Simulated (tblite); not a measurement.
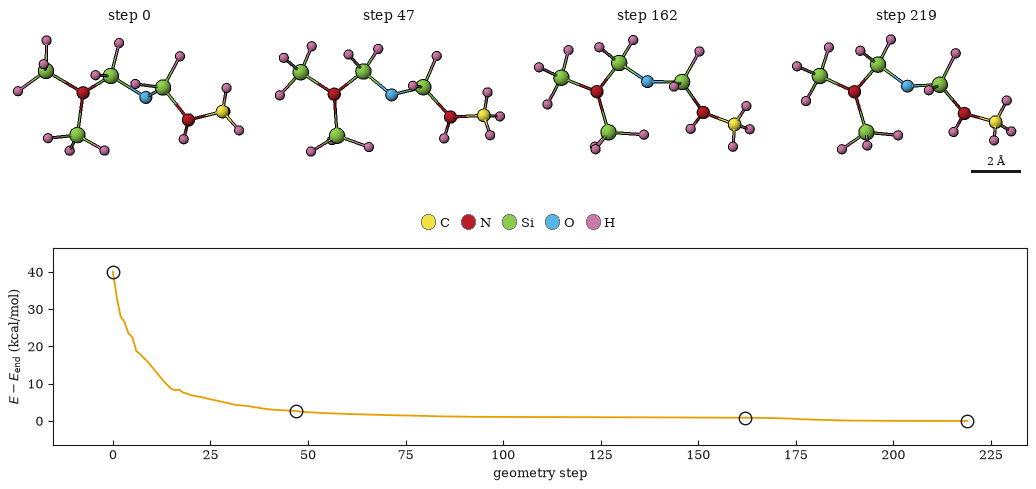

Frames of a relaxation of CH$_{14}$N$_{2}$OSi$_{4}$, marked on the history of the run. A ball-and-stick model, seen at a tilt.

Level of theory: tblite, GFN2-xTB geometry optimisation, gas phase. 

> What happens along the run?

An H atom moves most after the best rigid fit: 1.98 Å. By element the largest moves are H 1.98 Å, O 1.12 Å, N 1.01 Å, Si 0.72 Å, C 0.52 Å. Among the contacts that change: Si–Si 2.762 → 3.064 Å, O–Si 1.740 → 1.620 Å, O–Si 1.703 → 1.609 Å, N–Si 1.801 → 1.730 Å. Among the angles between lasting bonds that change: Si–O–Si 106.7° → 143.2°, Si–N–Si 111.2° → 126.0°, C–N–Si 110.8° → 123.6°. Among other motions, groups turn about O–Si by about 50°. Over 219 geometry steps the energy falls by 40.1 kcal/mol. From step 0 to 47: an H atom moves most (0.95 Å), energy −37.5 kcal/mol. From step 47 to 162: an H atom moves most (1.28 Å), energy −1.75 kcal/mol. From step 162 to 219: an H atom moves most (0.67 Å), energy −0.88 kcal/mol.

```json
{"step": "0", "E − E(0), kcal/mol": "0.00"}
{"step": "1", "E − E(0), kcal/mol": "-6.83"}
{"step": "2", "E − E(0), kcal/mol": "-12.12"}
{"step": "3", "E − E(0), kcal/mol": "-13.60"}
{"step": "4", "E − E(0), kcal/mol": "-16.57"}
{"step": "5", "E − E(0), kcal/mol": "-17.62"}
{"step": "6", "E − E(0), kcal/mol": "-21.31"}
{"step": "7", "E − E(0), kcal/mol": "-22.16"}
{"step": "8", "E − E(0), kcal/mol": "-23.26"}
{"step": "9", "E − E(0), kcal/mol": "-24.28"}
{"step": "10", "E − E(0), kcal/mol": "-25.57"}
{"step": "21", "E − E(0), kcal/mol": "-33.36"}
{"step": "32", "E − E(0), kcal/mol": "-35.85"}
{"step": "43", "E − E(0), kcal/mol": "-37.19"}
{"step": "54", "E − E(0), kcal/mol": "-37.99"}
{"step": "65", "E − E(0), kcal/mol": "-38.38"}
{"step": "76", "E − E(0), kcal/mol": "-38.67"}
{"step": "87", "E − E(0), kcal/mol": "-38.94"}
{"step": "98", "E − E(0), kcal/mol": "-39.03"}
{"step": "109", "E − E(0), kcal/mol": "-39.05"}
{"step": "120", "E − E(0), kcal/mol": "-39.07"}
{"step": "131", "E − E(0), kcal/mol": "-39.11"}
{"step": "142", "E − E(0), kcal/mol": "-39.16"}
{"step": "153", "E − E(0), kcal/mol": "-39.21"}
{"step": "164", "E − E(0), kcal/mol": "-39.27"}
{"step": "175", "E − E(0), kcal/mol": "-39.56"}
{"step": "186", "E − E(0), kcal/mol": "-39.95"}
{"step": "197", "E − E(0), kcal/mol": "-40.07"}
{"step": "208", "E − E(0), kcal/mol": "-40.09"}
{"step": "219", "E − E(0), kcal/mol": "-40.10"}
```

Run time: the GFN2-xTB geometry optimisation behind this (22 atoms in its input) took 2.4 s on one thread of Intel Xeon 6975P-C, with a peak memory of 0.18 GiB. The host was shared with other jobs.
